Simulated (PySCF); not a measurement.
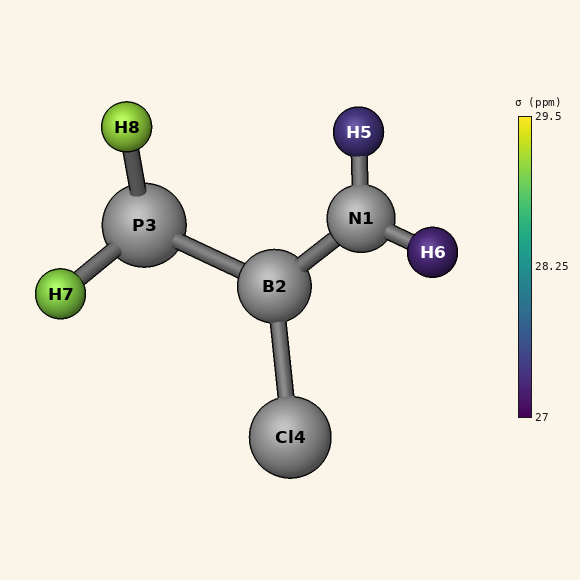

Atoms are coloured by their isotropic NMR shieldings (H only, the others grey). The computed structure is the end point of a PBE0-D3(BJ)/def2-SVP optimisation. No frequency run is at hand to confirm it as a minimum. Properties computed with GIAO ωB97X-D/pcSseg-2 NMR shielding, non-relativistic, gas phase (PySCF 2.14.0).

### Which H atom is the most shielded (lowest chemical shift)?

H8 (29.11 ppm).

### Which H atom is the least shielded (highest chemical shift)?

H6 (27.27 ppm).

### How wide is the range of H shifts?

1.84 ppm.

List the isotropic NMR shieldings of the H atoms.

```tsv
atom	σ (ppm)
H5	27.40
H6	27.27
H7	29.06
H8	29.11
```

Time and hardware: the wB97X-D/pcSseg-2 NMR shielding run behind this (8 atoms in its input) took 15 s (wall time) on one thread (processor not recorded).
